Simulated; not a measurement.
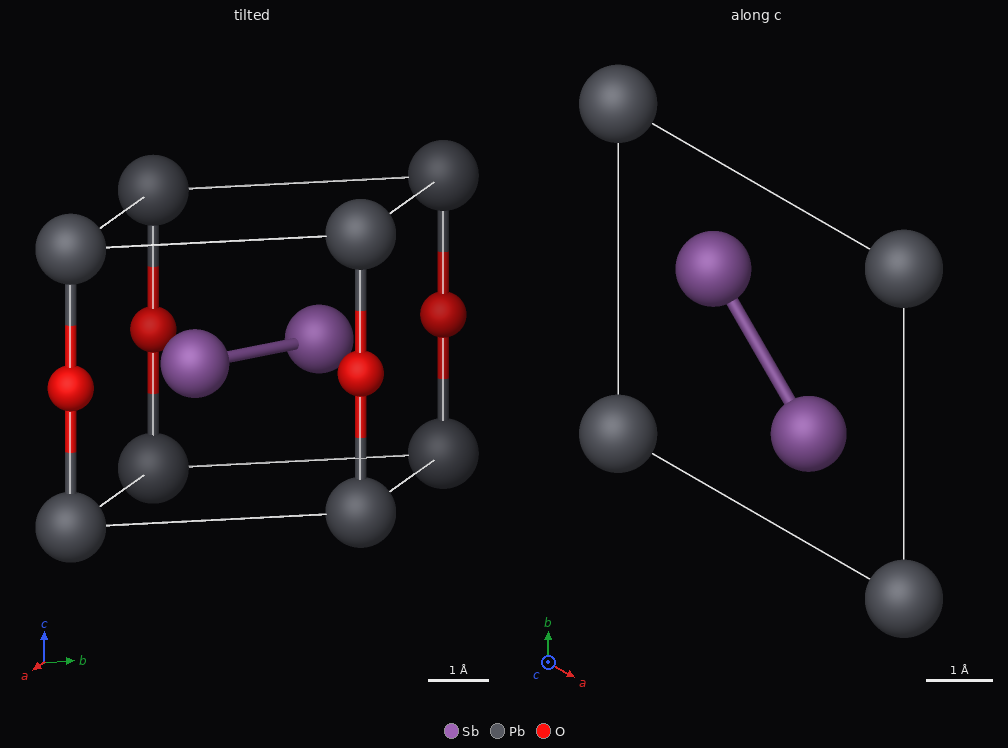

Ball-and-stick model, viewed slightly off an axis and along the c axis. The conventional unit cell is drawn as a box. Cell: a = 5.05 Å, b = 5.05 Å, c = 4.80 Å, α = 90.00°, β = 90.00°, γ = 120.00°.

Provenance: a random cell made by a generator, so it need not be a real form of the compound. Earlier steps of the study may have refined or changed the cell and positions. It went into a calculation with the program.

In words:

The structure is one of Sb2PbO. The space group is P6/mmm (No. 191); the lattice is primitive hexagonal. Content of the cell: 2 Sb, 1 Pb, 1 O (Z = 1). Counting atoms within bonding range gives coordination numbers of Sb 3, Pb 2 and O 2.

Setup: DFT PBE, scalar-relativistic, plane waves, PAW; a basis cut at 420 eV, a 12×12×10 grid in reciprocal space, Gaussian smearing of 0.1 eV, no spin polarisation.

Does it come out as a metal, or with a gap?

A metal: bands cross the Fermi level.

List the Bader charges.

Sb +0.09 e; Pb +0.95 e; O -1.13 e.

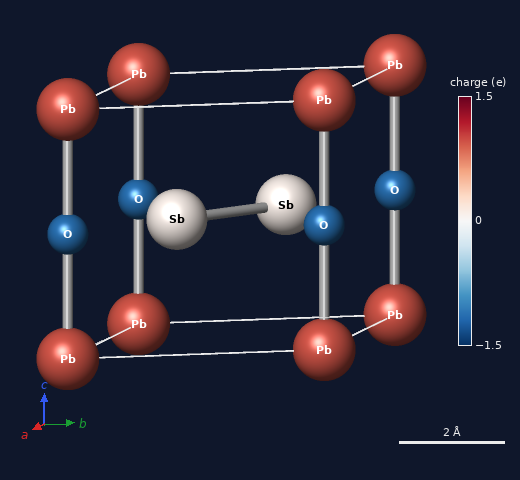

The atoms coloured by those charges. The run's cell of 4 atoms is drawn.

Do the forces and the stress vanish for this geometry?

Yes. All forces vanish to within 0.01 eV/Å. The pressure is 0.0 GPa, close to zero.

Run time: the PBE single point behind this (4 atoms in its input) took 80 s (wall time) on one thread of Arm Neoverse V2, with a peak memory of 0.77 GiB. The command was `dft run input.yaml --threads 1 --pin off --max-ram 2048MiB --backend cpu --events-out ev --progress --plain --runs-dir out`. The host was shared, so the time is rough. The program was a development build.
